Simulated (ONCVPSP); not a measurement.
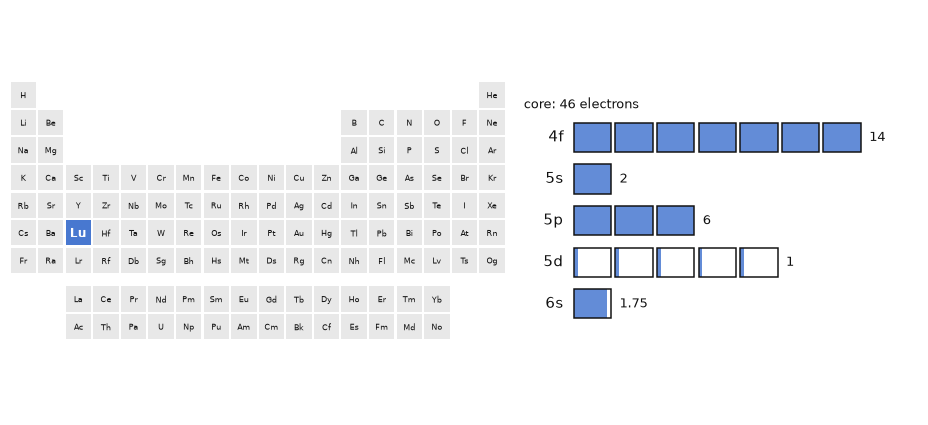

Left, the place of lutetium in the periodic table; right, the valence shells of the reference configuration: a box for each of the 2l + 1 orbitals, shaded by the share of the shell that is filled, with the electron count at the right.

Lu: pseudopotential generation (part 1 of 2)

System: lutetium (Lu, Z = 71), core [Kr] 4d10, reference valence 4f14 5s2 5p6 5d1 6s1.75 (an ion of charge +0.25), valence charge 25.
Method: ONCV potential, PBE, fully relativistic, made with ONCVPSP 4.0.1.

Input file:
```
# ATOM AND REFERENCE CONFIGURATION
# atsym  z   nc   nv     iexc    psfile
  Lu 71.00    9    5        4      upf
#
#   n    l    f
    1    0    2.00
    2    0    2.00
    2    1    6.00
    3    0    2.00
    3    1    6.00
    3    2   10.00
    4    0    2.00
    4    1    6.00
    4    2   10.00
    4    3   14.00
    5    0    2.00
    5    1    6.00
    5    2    1.00
    6    0    1.75
#
# PSEUDOPOTENTIAL AND OPTIMIZATION
# lmax
    3
#
#   l,   rc,      ep,       ncon, nbas, qcut
    0    2.15    0.00    4    8    5.40
    1    1.40    0.00    4    8    6.60
    2    2.80    0.00    5    9    4.80
    3    0.65    0.00    4    9   23.30
#
# LOCAL POTENTIAL
# lloc, lpopt,  rc(5),   dvloc0
    3    5    0.65    0.00
#
# VANDERBILT-KLEINMAN-BYLANDER PROJECTORs
# l, nproj, debl
    0    2    1.20
    1    1    3.70
    2    2    3.40
    3    0    2.90
#
# MODEL CORE CHARGE
# icmod, fcfact, rcfact
    0    0.00    0.00
#
# LOG DERIVATIVE ANALYSIS
# epsh1, epsh2, depsh
   -4.00    5.00    0.02
#
# OUTPUT GRID
# rlmax, drl
    6.00    0.01
#
# TEST CONFIGURATIONS
# ncnf
    4
# nvcnf
#   n    l    f
    5
    4    3   14.00
    5    0    2.00
    5    1    6.00
    5    2    1.00
    6    0    2.00
#
    5
    4    3   14.00
    5    0    2.00
    5    1    6.00
    5    2    1.00
    6    0    1.00
#
    5
    4    3   14.00
    5    0    2.00
    5    1    6.00
    5    2    1.00
    6    0    0.00
#
    5
    4    3   14.00
    5    0    2.00
    5    1    6.00
    5    2    2.00
    6    0    1.00
#
```

Hardware: 1 CPU thread, shared host.

Run as:
```bash
oncvpspr.x < Lu.dat > Lu.out
```

Log (extracts):
```
ONCVPSP  (Optimized Norm-Conservinng Vanderbilt PSeudopotential)
relativistic version 4.0.1

#   n    l    f        energy (Ha)
    1    0    2.00    -2.3213106D+03
    2    0    2.00    -3.9493525D+02
    2    1    6.00    -3.3583926D+02    -3.7691096D+02
    3    0    2.00    -8.9540384D+01
    3    1    6.00    -7.2816408D+01    -8.1576965D+01
    3    2   10.00    -5.7406261D+01    -5.9318624D+01
    4    0    2.00    -1.7869872D+01
    4    1    6.00    -1.2635667D+01    -1.4628695D+01
    4    2   10.00    -6.9483271D+00    -7.3121315D+00
    4    3   14.00    -3.8405282D-01    -4.3999715D-01
    5    0    2.00    -2.2951207D+00
    5    1    6.00    -1.1482283D+00    -1.4008702D+00
    5    2    1.00    -1.1134374D-01    -1.2373690D-01
    6    0    1.75    -2.1934203D-01

Reference configufation results
  iterations    39
  all-electron total energy (Ha)   -1.45810395D+04

Begin loop to  construct optimized pseudo wave functions
and semi-local pseudopoentials for all angular momenta

Calculating optimized projector #   1

 for l=   0

    Fraction of norm inside rc  0.980809
    Optimizing pswf for qcut=   5.41 a_B^-1,  ecut=  14.62 Ha
    Residual kinetic energy error=  4.11D-06 Ha

    Energy error per electron        Cutoff
         Ha          eV             Ha
         0.01000     0.27211        3.88
         0.00100     0.02721        8.50
         0.00010     0.00272       11.54
         0.00001     0.00027       13.98

Calculating optimized projector #   2

 for l=   0

    Fraction of norm inside rc  0.099724
    Optimizing pswf for qcut=   5.41 a_B^-1,  ecut=  14.62 Ha
    Residual kinetic energy error=  1.24D-05 Ha

    Energy error per electron        Cutoff
         Ha          eV             Ha
         0.01000     0.27211        3.25
         0.00100     0.02721        8.71
         0.00010     0.00272       12.23
         0.00001     0.00027       15.06

Calculating optimized projector #   1

 for l=   1

    Fraction of norm inside rc  0.530470
    Optimizing pswf for qcut=   6.59 a_B^-1,  ecut=  21.71 Ha
    Residual kinetic energy error=  1.19D-03 Ha

    Energy error per electron        Cutoff
         Ha          eV             Ha
         0.01000     0.27211       15.63
         0.00100     0.02721       22.98
         0.00010     0.00272       91.01
         0.00001     0.00027      108.85

Calculating optimized projector #   1

 for l=   1

    Fraction of norm inside rc  0.625184
    Optimizing pswf for qcut=   6.59 a_B^-1,  ecut=  21.71 Ha
    Residual kinetic energy error=  1.48D-03 Ha

    Energy error per electron        Cutoff
         Ha          eV             Ha
         0.01000     0.27211       15.23
         0.00100     0.02721       24.33
         0.00010     0.00272       95.28
         0.00001     0.00027      112.06

   Wellstate for l =  2  n =  8 kap= -3
     eigenvalue =   3.2887
     asymptotic potential =   3.7887
     half-point radius =  4.3843

Calculating optimized projector #   1

 for l=   2

    Fraction of norm inside rc  0.581089
    Optimizing pswf for qcut=   4.80 a_B^-1,  ecut=  11.51 Ha
    Residual kinetic energy error=  2.35D-05 Ha

    Energy error per electron        Cutoff
         Ha          eV             Ha
         0.01000     0.27211        6.50
         0.00100     0.02721        8.68
         0.00010     0.00272       10.62
         0.00001     0.00027       16.16

Calculating optimized projector #   2

 for l=   2

    Fraction of norm inside rc  0.207916
    Optimizing pswf for qcut=   4.80 a_B^-1,  ecut=  11.51 Ha
    Residual kinetic energy error=  3.08D-03 Ha

    Energy error per electron        Cutoff
         Ha          eV             Ha
         0.01000     0.27211        9.84
         0.00100     0.02721       16.13
         0.00010     0.00272       42.44
         0.00001     0.00027       48.86

   Wellstate for l =  2  n =  8 kap=  2
     eigenvalue =   3.2763

Calculating optimized projector #   1

 for l=   2

    Fraction of norm inside rc  0.621119
    Optimizing pswf for qcut=   4.80 a_B^-1,  ecut=  11.51 Ha
    Residual kinetic energy error=  3.30D-05 Ha

    Energy error per electron        Cutoff
         Ha          eV             Ha
         0.01000     0.27211        6.76
         0.00100     0.02721        8.90
         0.00010     0.00272       10.93
         0.00001     0.00027       21.18

Calculating optimized projector #   2

 for l=   2

    Fraction of norm inside rc  0.209976
    Optimizing pswf for qcut=   4.80 a_B^-1,  ecut=  11.51 Ha
    Residual kinetic energy error=  3.67D-03 Ha

    Energy error per electron        Cutoff
         Ha          eV             Ha
         0.01000     0.27211       10.09
         0.00100     0.02721       17.12
         0.00010     0.00272       43.24
         0.00001     0.00027       49.31

Calculating optimized projector #   1

 for l=   3

    Fraction of norm inside rc  0.528556
    Optimizing pswf for qcut=  23.28 a_B^-1,  ecut= 270.93 Ha
    Residual kinetic energy error=  2.18D-04 Ha

    Energy error per electron        Cutoff
         Ha          eV             Ha
         0.01000     0.27211      221.57
         0.00100     0.02721      250.48
         0.00010     0.00272      415.44
         0.00001     0.00027      895.00

Calculating optimized projector #   1

 for l=   3

    Fraction of norm inside rc  0.542186
    Optimizing pswf for qcut=  23.28 a_B^-1,  ecut= 270.93 Ha
    Residual kinetic energy error=  2.27D-04 Ha

    Energy error per electron        Cutoff
         Ha          eV             Ha
         0.01000     0.27211      222.48
         0.00100     0.02721      251.23
         0.00010     0.00272      419.96
         0.00001     0.00027      855.45

Construct Vanderbilt / Kleinmman-Bylander projectors

B matrix Hermiticity error, ll=  0  kap= -1
   1   2    2.1419D-04

  Orthonormal projector coefficients  5.0575E+01  1.2581E+00

B matrix Hermiticity error, ll=  2  kap= -3
   1   2    1.3003D-04

  Orthonormal projector coefficients  7.4648E+00 -4.0719E+00

B matrix Hermiticity error, ll=  2  kap=  2
   1   2    1.4133D-04

  Orthonormal projector coefficients  8.9943E+00 -2.5109E+00

 Orthonormal scalar projector coefficients, l =  1
  2.0099E+01  5.6899E-02

 Orthonormal spin-orbit projector coefficients, l =  1
 -3.1579E+00  7.2428E-01

 Orthonormal scalar projector coefficients, l =  2
  8.0161E+00 -3.3840E+00 -2.9728E-03  2.9634E-05

 Orthonormal spin-orbit projector coefficients, l =  2
 -1.3039E+00  5.1113E-02  1.7522E-02 -9.0950E-04

 Orthonormal scalar projector coefficients, l =  3

 Orthonormal spin-orbit projector coefficients, l =  3

Pseudoatom total energy -273.658260

Diagnostic tests using Vanderbilt-Kleinman-Bylander pseudopotentials
  relativistic with J = L +/- 1/2 projectors

   l  kap   rcore       rmatch      e in        delta e    norm test   slope test

   0  -1   2.1609610   2.2265725  -2.2951207   0.0000027   1.0002593   1.0002446
   0  -1   2.1609610   2.2265725  -0.2193420   0.0000011   1.0000195   1.0000148

   1  -2   1.4047283   1.4473789  -1.1482283  -0.0000210   0.9999974   1.0000416
   1   1   1.4047283   1.4473789  -1.4008702  -0.0000027   0.9999996   1.0000018

   2  -3   2.8116295   2.8969966  -0.1113437  -0.0000005   1.0000122   1.0000180
   2   2   2.8116295   2.8969966  -0.1237369   0.0000006   1.0000163   1.0000064
   2  -3   2.8116295   2.8969966   3.2886563   0.0000014   1.0000283   1.0000283
   2   2   2.8116295   2.8969966   3.2735949   0.0000031   1.0000435   1.0000435

   3  -4   0.6532069   0.6730397  -0.3840528  -0.0232275   0.9992903   0.9808229
   3   3   0.6532069   0.6730397  -0.4399972   0.0327168   1.0008905   1.0248998

Diagnostic tests using Vanderbilt-Kleinman-Bylander pseudopotentials
  relativistic with scalar and spin-orbit non-local projectors

   l  kap   rcore       rmatch      e in        delta e    norm test   slope test

   0  -1   2.1609610   2.2265725  -2.2951207   0.0000027   1.0002593   1.0002446
   0  -1   2.1609610   2.2265725  -0.2193420   0.0000011   1.0000195   1.0000148

   1  -2   1.4047283   1.4473789  -1.1482283  -0.0000210   0.9999974   1.0000416
   1   1   1.4047283   1.4473789  -1.4008702  -0.0000027   0.9999996   1.0000018

   2  -3   2.8116295   2.8969966  -0.1113437   0.0007518   0.9997257   1.0091022
   2   2   2.8116295   2.8969966  -0.1237369   0.0006218   0.9994269   1.0055935
   2  -3   2.8116295   2.8969966   3.2886563   0.0001695   1.0001236   1.0001236
   2   2   2.8116295   2.8969966   3.2735949  -0.0001485   1.0001515   1.0001515

   3  -4   0.6532069   0.6730397  -0.3840528  -0.0232275   0.9992903   0.9808229
   3   3   0.6532069   0.6730397  -0.4399972   0.0327168   1.0008905   1.0248998

Ghost test for J = L + 1/2

 Testing for bound ghosts
   n   l    E NL Schr. Eq   E Basis Diag.   E Cutoff

       0                      -48.807890     56.82  WARNING - GHOST(-)
       0                       -4.060286     56.82  WARNING - GHOST(-)
   1   0       -2.295118       -2.289888     56.82
   2   0       -0.219341       -0.200857     56.82

       1                      -38.853483    112.54  WARNING - GHOST(-)
   2   1       -1.148249       -1.146528    112.54

       2                      -20.441153     56.02  WARNING - GHOST(-)
   3   2       -0.111344       -0.109430     56.02

 Testing for highly-localized positive-energy ghosts
       l    <radius>/rc     E Basis Diag.   E Cutoff

Ghost test for J = L - 1/2

 Testing for bound ghosts
   n   l    E NL Schr. Eq   E Basis Diag.   E Cutoff

       0                      -48.807890     56.82  WARNING - GHOST(-)
       0                       -4.060286     56.82  WARNING - GHOST(-)
   1   0       -2.295118       -2.289888     56.82
   2   0       -0.219341       -0.200857     56.82

       1                      -35.398514    112.54  WARNING - GHOST(-)
   2   1       -1.400873       -1.399840    112.54

       2                      -18.192102     56.02  WARNING - GHOST(-)
   3   2       -0.123736       -0.122280     56.02

 Testing for highly-localized positive-energy ghosts
       l    <radius>/rc     E Basis Diag.   E Cutoff

Test configuration 0

   n   l kap    f        eae           eps        diff
   1   0  -1  2.0000-2321.31062585
   2   0  -1  2.0000 -394.93524722
   2   1  -2  4.0000 -335.83925892
   2   1   1  2.0000 -376.91095553
   3   0  -1  2.0000  -89.54038403
   3   1  -2  4.0000  -72.81640844
   3   1   1  2.0000  -81.57696465
   3   2  -3  6.0000  -57.40626111
   3   2   2  4.0000  -59.31862373
   4   0  -1  2.0000  -17.86987234
   4   1  -2  4.0000  -12.63566670
   4   1   1  2.0000  -14.62869468
   4   2  -3  6.0000   -6.94832711
   4   2   2  4.0000   -7.31213149
   4   3  -4  8.0000   -0.38405282   -0.40728037   -2.32E-02
   4   3   3  6.0000   -0.43999715   -0.40728037    3.27E-02
   5   0  -1  2.0000   -2.29512066   -2.29511800    2.66E-06
   5   1  -2  4.0000   -1.14822834   -1.14824933   -2.10E-05
   5   1   1  2.0000   -1.40087015   -1.40087281   -2.66E-06
   5   2  -3  0.6000   -0.11134374   -0.11134428   -5.35E-07
   5   2   2  0.4000   -0.12373690   -0.12373633    5.70E-07
   6   0  -1  1.7500   -0.21934203   -0.21934094    1.09E-06

    Total energies and differences
      AE_ref= -1.45810395E+04  AE_tst= -1.45810395E+04  dif=  0.00E+00
      PS_ref= -2.73658260E+02  PS_tst= -2.73658260E+02  dif=  5.68E-14
      PSP excitation error= -5.68E-14

Test configuration 1

   n   l kap    f        eae           eps        diff
   1   0  -1  2.0000-2321.25399568
   2   0  -1  2.0000 -394.87894584
   2   1  -2  4.0000 -335.78294855
   2   1   1  2.0000 -376.85462257
   3   0  -1  2.0000  -89.48412913
   3   1  -2  4.0000  -72.76015320
   3   1   1  2.0000  -81.52070578
   3   2  -3  6.0000  -57.35001581
   3   2   2  4.0000  -59.26237787
   4   0  -1  2.0000  -17.81360906
   4   1  -2  4.0000  -12.57940568
   4   1   1  2.0000  -14.57243291
   4   2  -3  6.0000   -6.89208265
   4   2   2  4.0000   -7.25588505
   4   3  -4  8.0000   -0.32782712   -0.35070896   -2.29E-02
   4   3   3  6.0000   -0.38376930   -0.35070896    3.31E-02
   5   0  -1  2.0000   -2.23886868   -2.23874004    1.29E-04
   5   1  -2  4.0000   -1.09183148   -1.09187182   -4.03E-05
   5   1   1  2.0000   -1.34452092   -1.34452417   -3.25E-06
   5   2  -3  0.6000   -0.05993264   -0.05994300   -1.04E-05
   5   2   2  0.4000   -0.07158545   -0.07159283   -7.38E-06
   6   0  -1  2.0000   -0.17126999   -0.17126306    6.93E-06

    Total energies and differences
      AE_ref= -1.45810395E+04  AE_tst= -1.45810882E+04  dif= -4.88E-02
      PS_ref= -2.73658260E+02  PS_tst= -2.73707037E+02  dif= -4.88E-02
      PSP excitation error= -1.18E-05

Test configuration 2
```

(Continued in part 2.) Outcome of the run: generated, with a ghost state; no spin-orbit splitting in 4f; the pseudo-atom misses its reference levels by up to 0.89 eV (4f).

The ONCVPSP run behind this took 7.7 s of wall time on one thread (processor not recorded).
